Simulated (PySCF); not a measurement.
**C3H5FO2Si: density, localisation and related maps**

Input

```
{"job": {"kind": "uv", "xc": "B3LYP", "basis": "def2-SVPD", "nstates": 8, "ntriplets": 3}, "charge": 0, "multiplicity": 1}
O     -0.640350     1.736264     0.844883
Si    -0.079747     0.366293     0.200638
C     -1.484725    -0.923172     0.057339
F     -2.673583    -0.255548    -0.184258
C      1.356368     0.370297    -1.030678
C      2.077247    -0.113329    -0.021646
O      1.247968    -0.210768     1.082932
H     -1.555427     1.985570     0.728384
H     -1.629010    -1.475882     0.987890
H     -1.359795    -1.634926    -0.758779
H      1.643280     0.574372    -2.040998
H      3.098973    -0.419859     0.108265
```

Command:

```sh
OMP_NUM_THREADS=1 python probes_run.py task.json out
```

Geometry: GFN2-xTB.

These are results of B3LYP/def2-SVPD, SCF density, gas phase (PySCF 2.14.0), not measurements.

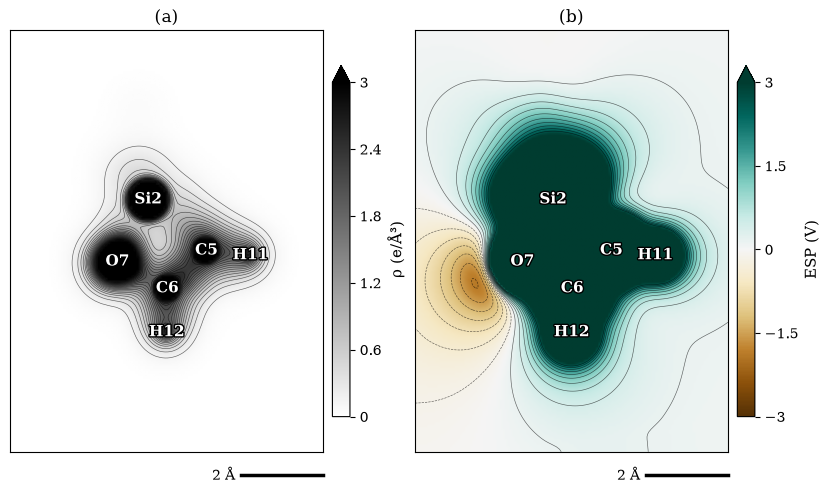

Figure 1. (a) electron density; (b) molecular electrostatic potential on the plane of atoms C5, C6 and O7.

**What do the fields say about this system?**

Atoms in the plane: Si, C, O and H.
C–C (1.33 Å): ρ at the midpoint is about 2.3 e/Å³.
C–O (1.38 Å): ρ is about 2.2 e/Å³ halfway, with its minimum of 1.9 e/Å³ about 0.5 Å from C.
C–Si (1.89 Å): the density is about 0.89 e/Å³ at the midpoint.
Si–O (1.70 Å): the density is about 1.1 e/Å³ at the midpoint.
In this plane, outside the dense part of the molecule, the potential is most negative (−1.9 V) near O7.

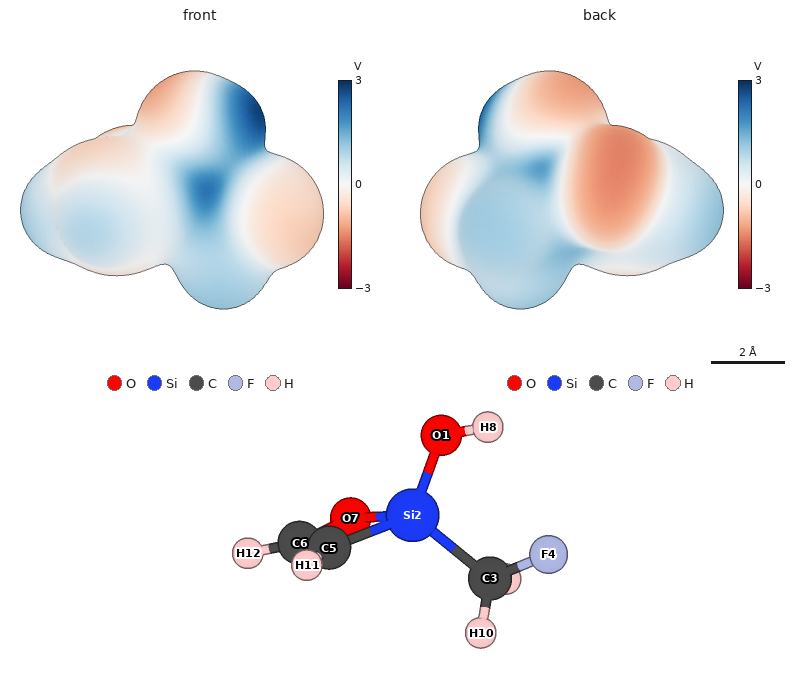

Figure 2. The molecular electrostatic potential painted on the density surface at 0.002 e/bohr³, seen from the front and from behind; the colour scale runs from red (negative) to blue (positive). The bare structure is drawn below in the same view.

**Which sites attract a positive test charge, and which a negative one?**

A positive charge is drawn to the negative regions and a negative charge to the positive ones. The most negative region (about −1.5 V) lies over O7, the most positive (about +2.6 V) over H8. O7 is a likely acceptor of a hydrogen bond.

**How polar is the molecule by this calculation?**

Its dipole moment is 1.41 D.

Cost: the TDDFT B3LYP/def2-SVPD run behind this (12 atoms in its input) took 58 s on one thread of Arm Neoverse N1, with a peak memory of 0.8 GiB. The host was shared with other jobs, which can slow a run.
